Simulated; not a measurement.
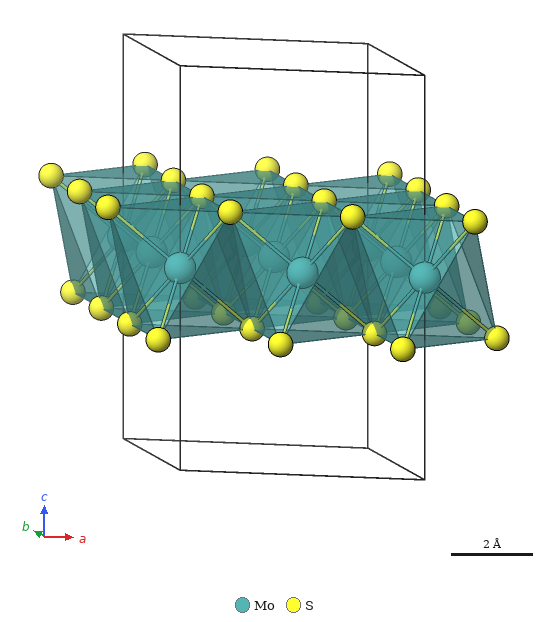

Fig. 1: The structure (polyhedral view of the 2 × 2 repeat of the cell, with the vacuum cut short, seen slightly off an axis; polyhedra are completed across the faces of the cell). An atom can appear more than once, as a periodic image.

# Single-point calculation, with input and output: MoS2

- system: MoS2 (slab, 3 atoms in the cell)
- method: DFT PBE+D3(BJ), scalar-relativistic, plane waves, PAW, PAW set soft_1, no spin polarisation

### Input file
```yaml
crystal:
  lattice:
    - [3.187, 0.0, 0.0]
    - [-1.5935, 2.7600229619, 0.0]
    - [0.0, 0.0, 32.0]
  atoms:
    - { symbol: Mo, position: [0.0, 0.0, 0.5] }
    - { symbol: S, position: [0.3333333333, 0.6666666667, 0.549203125] }
    - { symbol: S, position: [0.6666666667, 0.3333333333, 0.450796875] }
  periodic: [true, true, false]
basis:
  ecutwfc: 420
kpoints:
  mp_grid: { grid: [15, 15, 1] }
hamiltonian:
  xc: pbe
  pseudopotentials: { kind: paw, paw: { folder: soft_1 } }
  dispersion: d3bj
scf:
  occupations: { method: gaussian, width: 0.1 }
output:
  forces: true
  stress: true
  eigenvalues: true
  write_density: true
  write_potential: true
  elf: true
  volumetric_format: npy
```

Machine: 2 threads of Arm Neoverse V1, 24 GiB of memory available, shared host.

Launch command:
```bash
dft run input.yaml --threads 2 --pin off --max-ram 6144MiB --backend cpu --events-out ev --progress --plain --runs-dir out
```

### The program's output
```
Engine: dft, aarch64-unknown-linux-gnu
Pseudopotentials: kind: paw
Pseudopotential: Mo, paw, valence charge 14, recommended cutoff 420 eV (normal), [file]
Pseudopotential: S, paw, valence charge 6, recommended cutoff 420 eV (normal), [file]
Functional definition: PBE
  parameter kappa = 0.804
  parameter beta = 0.06672455060314922
  exchange = pbe_x(kappa = kappa, mu = beta*pi^2/3)
  correlation = pbe_c(beta = beta)
Crystal: 3 atoms, lattice volume = 281.478 Å³
Basis set: ecut = 420 eV, 5567 PW (Γ), exchange–correlation on 48×48×432 points (8 copies of the dense FFT grid, shifted against one another)
Bands: 17, of which v1, the nominal top of the filled ones, is band 13 counted from 1 (12 counted from 0)
Symmetry: 12 space group operations
Space group: P-3m1 (ITA 164), of the structure as read, at distance tolerance 6.6e-5 Å
k-points: 27 of 225
Non-local potential: Mo, projectors of the file, l = 0: 3, l = 1: 2, l = 2: 2, l = 3: 1
Non-local potential: S, projectors of the file, l = 0: 2, l = 1: 2, l = 2: 1
PAW form: soft (Blöchl's): semilocal exchange-correlation on the pseudo side does not see the compensation charge
PAW one-centre angular grid: Mo, 590 points (default); XC on 64 Gauss nodes
PAW one-centre angular grid: S, 110 points (default); XC on 64 Gauss nodes
Initial density: superposition of atomic densities (neutral atoms: chi_scale 0, normalization atom)
Initial wavefunctions: pseudopotential atomic-orbital guess
Functional: x = pbe(κ = 0.804, μ = 0.2195149727645171), c = pbe(β = 0.06672455060314922)
SCF iter   1: F=—  HF=-6764.572183 eV  |F-HF|=—  |Δ(HF+E_count)|=         —  Δρ=4.01e-2  dr2=7.78e0  ethr=3.10e-3  ⟨swp⟩=17.4  Hψ=5038  notcnv=0
preconditioner: auto → LDOS  [metal: Δε(μ)=0.087 eV  Ē_g=8.751 eV  σ=0.100 eV  W_gap=0.40  n_scr=18 (ndim 8)  ℏωp=9.4 eV  f_vac=0.773  D(μ)=1.09/eV (n_scr^D=8)  β→1.0]
SCF iter   2: F=—  HF=-6763.623079 eV  |F-HF|=—  |Δ(HF+E_count)|=   9.49e-1  Δρ=3.14e-2  dr2=4.09e0  ethr=3.10e-3  ⟨swp⟩=4.7  Hψ=1701  notcnv=0  defer=1
SCF iter   3: F=—  HF=-6762.979558 eV  |F-HF|=—  |Δ(HF+E_count)|=   6.44e-1  Δρ=6.60e-3  dr2=2.41e-1  ethr=3.10e-3  ⟨swp⟩=3.8  Hψ=1378  notcnv=0  defer=1
SCF iter   4: F=—  HF=-6762.950405 eV  |F-HF|=—  |Δ(HF+E_count)|=   2.92e-2  Δρ=1.17e-3  dr2=6.43e-3  ethr=9.26e-4  ⟨swp⟩=3.4  Hψ=942  notcnv=0
SCF iter   5: F=—  HF=-6762.949352 eV  |F-HF|=—  |Δ(HF+E_count)|=   1.05e-3  Δρ=4.49e-4  dr2=7.34e-4  ethr=2.47e-5  ⟨swp⟩=3.6  Hψ=1162  notcnv=0
SCF iter   6: F=—  HF=-6762.949401 eV  |F-HF|=—  |Δ(HF+E_count)|=   4.88e-5  Δρ=7.52e-5  dr2=7.99e-6  ethr=2.82e-6  ⟨swp⟩=3.2  Hψ=935  notcnv=0
SCF iter   7: F=—  HF=-6762.949379 eV  |F-HF|=—  |Δ(HF+E_count)|=   2.26e-5  Δρ=1.97e-5  dr2=7.90e-7  ethr=3.07e-8  ⟨swp⟩=4.4  Hψ=1250  notcnv=0
SCF iter   8: F=—  HF=-6762.949380 eV  |F-HF|=—  |Δ(HF+E_count)|=   1.40e-6  Δρ=6.29e-6  dr2=2.01e-7  ethr=3.85e-10  ⟨swp⟩=23.2  Hψ=6101  notcnv=0
SCF iter   9: F=-6762.949380 eV  HF=-6762.949380 eV  |F-HF|=2.96e-9  |Δ(HF+E_count)|=   1.36e-8  Δρ=7.97e-7  dr2=3.32e-9  ethr=3.85e-10  ⟨swp⟩=14.2  Hψ=4258  notcnv=0
SCF 1 converged in 9 iterations: F = -6762.949380 eV  dr2 = 3.32e-9
  greatest PAW one-centre occupation: 0.999 electrons in one spin orbital (limit 2), on the Mo atom at site 0 (counted from 0), in its partial waves of l = 0
```

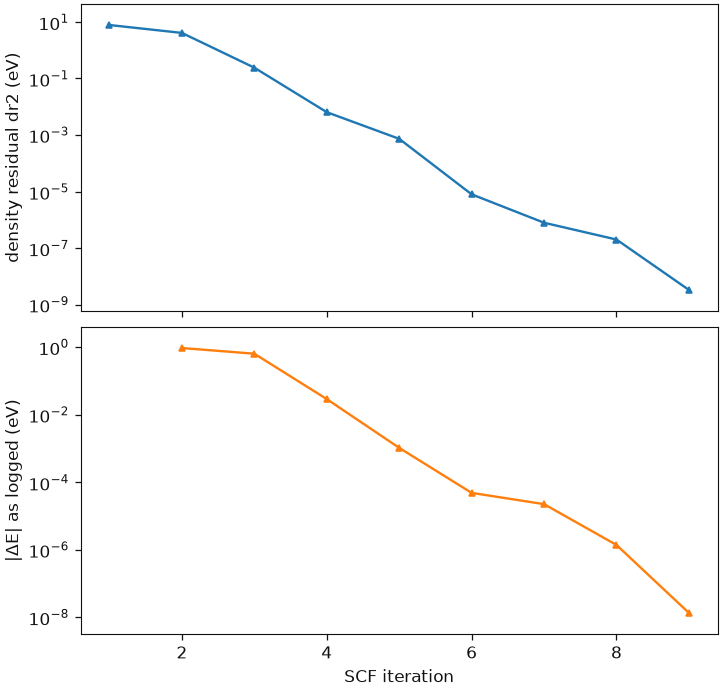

Fig. 2: Convergence of the self-consistent field: density residual dr2 and size of the energy change against the SCF iteration. The residual falls at every step.

```
SCF converged after 9 iterations
Free energy (F): -6762.949380 eV
Harris-Foulkes:  -6762.949380 eV  (|F-HF|=2.96e-9)
Internal energy: -6762.939725 eV  (E = F + TS)
E sigma→0 (E₀):  -6762.944553 eV
Entropy (-TS):   -0.009655 eV (-3.218 meV/atom)
Fermi energy:    -5.069208 eV
--- Per-component energies (eV) ---
  E_band       = -576.649018
  E_kinetic    = 632.951213
  E_local      = -47427.408060  (includes V_loc(G=0)·N_el)
  E_nonlocal   = 217.052236
  E_hartree    = 23281.913031
  E_xc         = -353.601970
  E_vxc        = -384.572260  (∫ρ·V_xc dr)
  E_paw        = -4428.596223  (= ΣΔE_a)
  E_vpaw       = -178.493864  (= ΣTr[D̂ρ^β])
  E_aug_tail   = 0.000046  (compensation charges beyond the density's cutoff)
  E_ewald      = 21315.687826
  E_disp       = -0.937824  (pairwise vdW)
  E_smearing   = -0.009655  (= −TS)
  E_closure    = -0.000000  (closes the sum)
  Σ components = -6762.949380   (vs F -6762.949380, Δ=0.00e0)
--- Forces (eV/Å), atoms counted from 1 ---
  atom   1  Mo    -0.00000000     0.00000000     0.00000000
  atom   2  S     -0.00000000     0.00000000     0.07888350
  atom   3  S     -0.00000000    -0.00000000    -0.07888350
  max |Σ_I F_I| component: 9.25e-18 eV/Å
--- 2D stress c σ (N/m, compression-positive) ---
       -1.006015       0.000000       0.000000
        0.000000      -1.006015       0.000000
        0.000000       0.000000       0.000000
  P = ½ c Tr σ = -1.0060 N/m
--- Band table (eV; the first three rows and the last of 27) ---
  k-point 0: bands = ["-66.9345", "-40.9714", "-40.9058", "-40.9058", "-19.9504", "-18.7837", "-11.4795", "-9.0147", "-9.0147", "-8.0530", "-6.0509", "-6.0509", "-5.9995", "-5.3401", "-5.3401", "-1.8836", "-1.8836"]
  k-point 1: bands = ["-66.9329", "-40.9683", "-40.9219", "-40.9094", "-19.8809", "-18.7623", "-11.3899", "-9.3093", "-8.9742", "-7.8105", "-6.5044", "-6.3350", "-6.0283", "-5.1502", "-5.0661", "-2.1300", "-1.9238"]
  k-point 2: bands = ["-66.9284", "-40.9674", "-40.9591", "-40.9198", "-19.6788", "-18.7004", "-11.1342", "-9.7931", "-8.8771", "-7.6630", "-7.2557", "-6.7453", "-6.1042", "-4.9124", "-4.6859", "-2.5767", "-1.9944"]
  k-point 26: bands = ["-66.8931", "-41.1583", "-41.1583", "-40.8887", "-17.8594", "-17.8594", "-10.7241", "-10.7241", "-10.4979", "-8.9915", "-8.9915", "-8.8185", "-4.6120", "-4.6120", "-4.3336", "-1.8908", "-1.8908"]
```

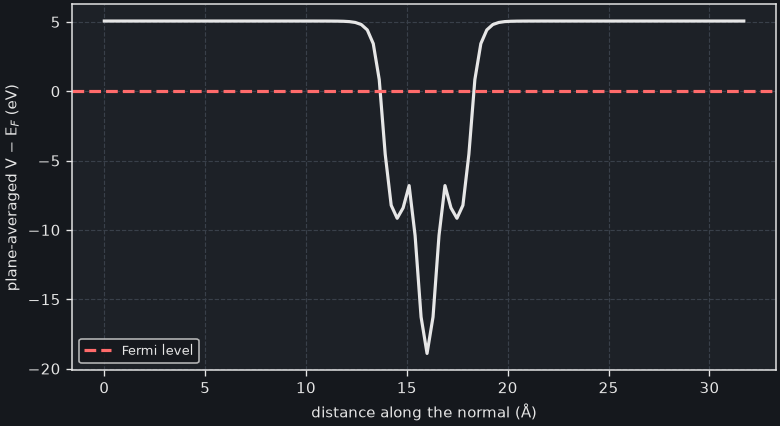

Fig. 3: Plane average of the electrostatic potential energy of an electron across the cell, from the Fermi level. The vacuum level lies 5.07 eV above the Fermi level.

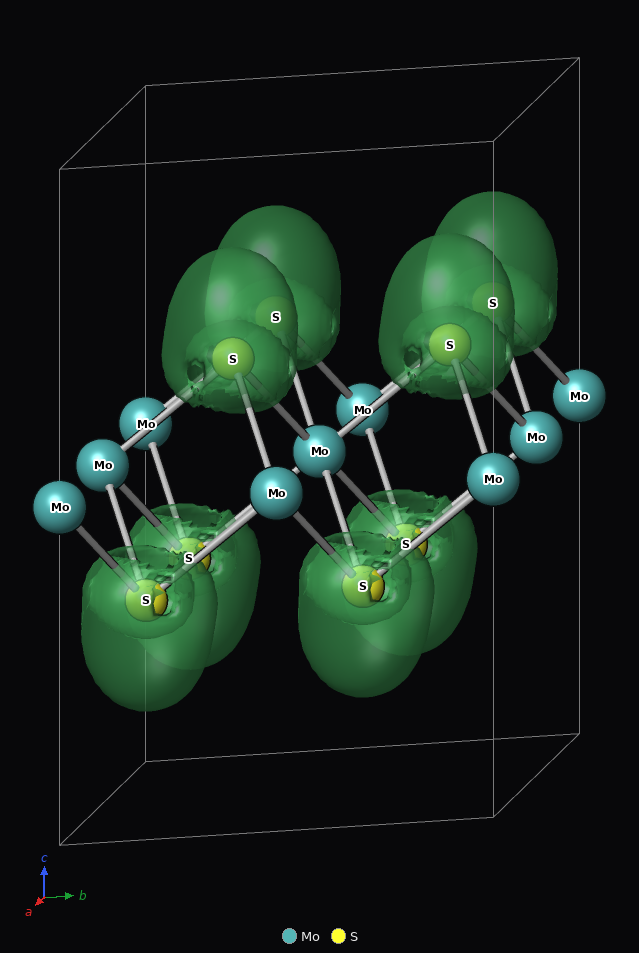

Fig. 4: Isosurface of the electron localisation function at 0.8 (green), seen slightly off an axis. Core shells and regions of very low density are left out. Sticks mark near contacts. Profiles from the grid: Mo–S (2.42 Å): the ELF is about 0.40 at the midpoint. In a PAW calculation such maps are meaningful between the atoms, not at the nuclei.

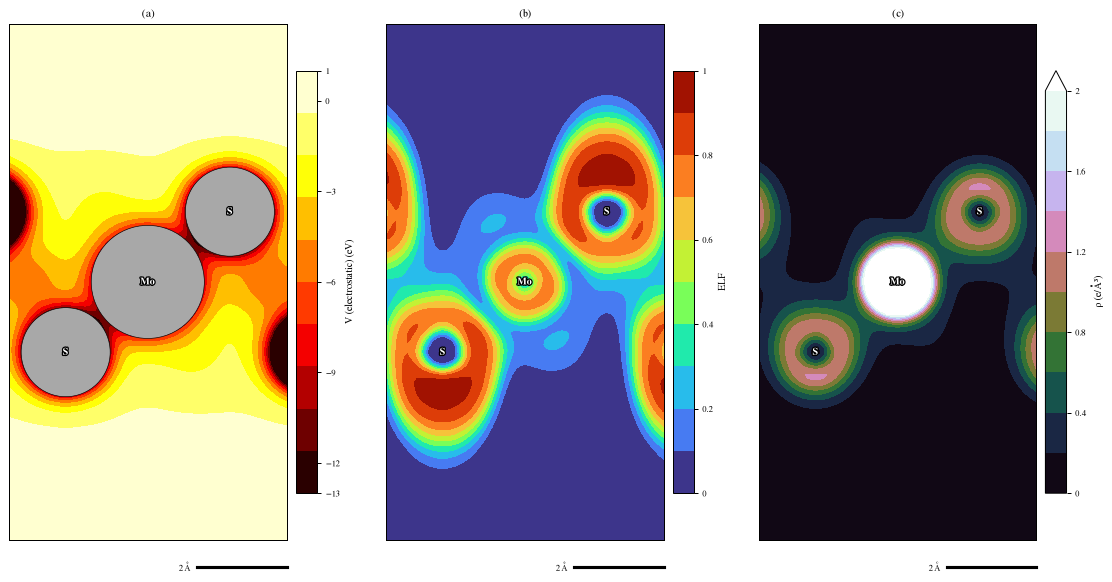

Fig. 5: (a) electrostatic potential (local pseudopotential plus Hartree) felt by an electron; (b) electron localisation function; (c) valence pseudo-density on the (110) plane of the calculation cell, a cut from vacuum to vacuum. Grey discs, where drawn, cover atomic cores. Atoms in the plane: Mo and S. Mo–S (2.42 Å): the density is about 0.56 e/Å³ at the midpoint; the ELF is about 0.40 at the midpoint. The density dies away to nearly zero in the vacuum. The strong features right at Mo lie inside the PAW spheres (semicore, d or f shells) and say nothing about bonding.

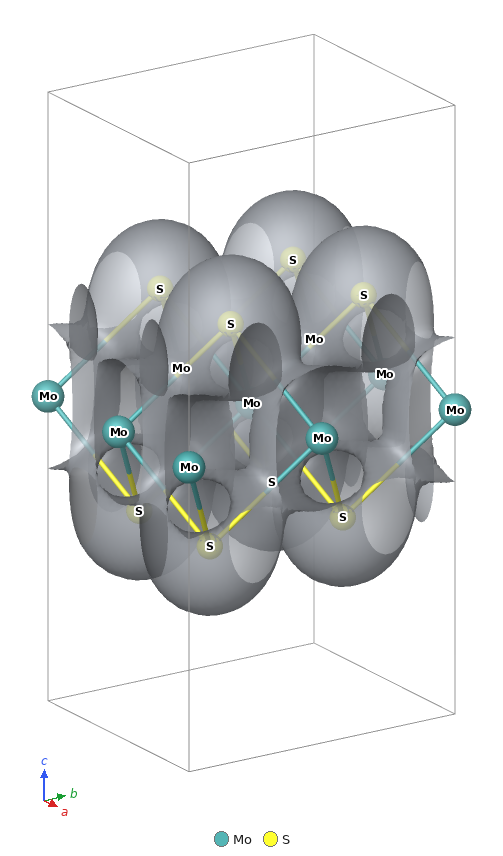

Fig. 6: Isosurface of the valence electron density at 0.4 e/Å³ (grey), seen slightly off an axis. Sticks mark near contacts. At this value the density is joined into sheets; it holds about 75 % of the electrons treated as valence (semicore included). On the grid the lowest density along these lines, outside the cores, is 0.56 e/Å³ (Mo–S, 2.42 Å).

### Key numbers

- outcome: converged
- electrons treated: 26
- free energy: −6762.9494 eV
- work function, top face: 5.07 eV
- work function, bottom face: 5.07 eV
- Fermi energy: −5.069 eV
- gap on the k-point mesh: none (metallic)
- work function (upper face): 5.07 eV
- largest force (length of the vector): 0.079 eV/Å
- wall time: 6.9 s (CPU time 13 s)
- peak memory: 0.52 GiB
